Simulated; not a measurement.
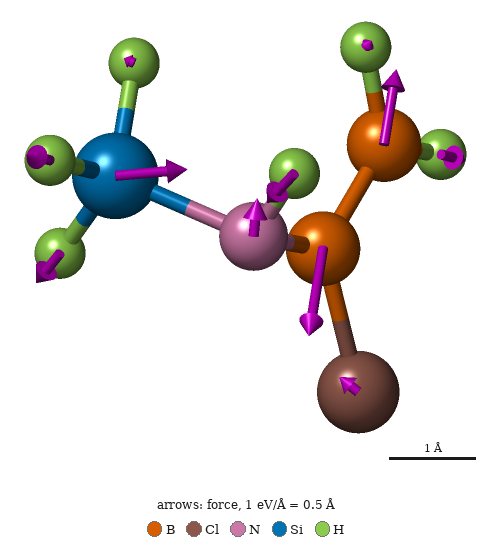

Starting geometry of B$_{2}$SiNH$_{6}$Cl (coarse preliminary run) with the computed forces as purple arrows. A ball-and-stick model, seen from a free direction.

The start comes from a force field.

Theory: RKS PBE-D4/def2-SVP. Set-up: force threshold 0.03 eV/Å; at most 200 steps.

> Is this structure relaxed? If not, where do the atoms go?

It isn't relaxed: the largest force vector, on a B atom, is 2.79 eV/Å. The final displacements have little in common with the starting forces (cosine between the two patterns 0.01). The energy falls by 1.526 eV in 20 accepted moves (22 points after the start). The largest force component goes from 2.7 to 0.03 eV/Å. The line search rejected the trial steps at points 12, 20 of the run, counted from 0. An H atom moves most after the best rigid fit: 2.46 Å. Largest moves by element: H 2.46 Å, N 1.48 Å, Cl 0.85 Å, B 0.79 Å, Si 0.39 Å. Some distances before and after: B–N 1.471 → 1.405 Å, H–Si 1.442 → 1.500 Å, B–B 1.624 → 1.673 Å, H–N 1.072 → 1.025 Å. Among the angles between lasting bonds that change: B–N–Si 111.0° → 126.4°, B–B–Cl 117.5° → 103.2°, B–B–N 124.9° → 138.9°. Among other motions, groups turn about B–B by about 90°. Cost: 51 s on 4 threads of Arm Neoverse N1, with other jobs on the host.
